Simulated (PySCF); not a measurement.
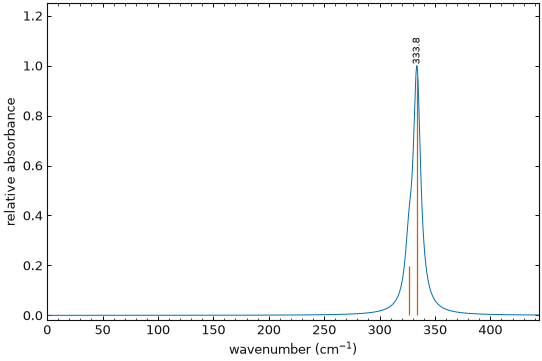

Unscaled harmonic wavenumbers and double-harmonic intensities, B3LYP/def2-SVP (ECP), PySCF, isolated molecule. Structures are the lowest points that the searches found. Degenerate modes count as one line, with their intensities summed. Lorentzian lines of 8 cm⁻¹ full width. Close modes add up in the curve.

> Which molecule gives this infrared spectrum?
A. SiI₂, singlet
B. NbCl₅, singlet

Option A. It has its most intense lines at 333.8 and 326.5 cm⁻¹.

Caveats: double-zeta basis on some or all atoms.

Cost: of two of the runs behind this (PySCF), the shorter took 31 s of wall time and the longer 1.8 min, on 2 to 4 threads of Arm Neoverse N1 or Intel Xeon Platinum 8259CL (Skylake/Cascade Lake). Shared hosts.
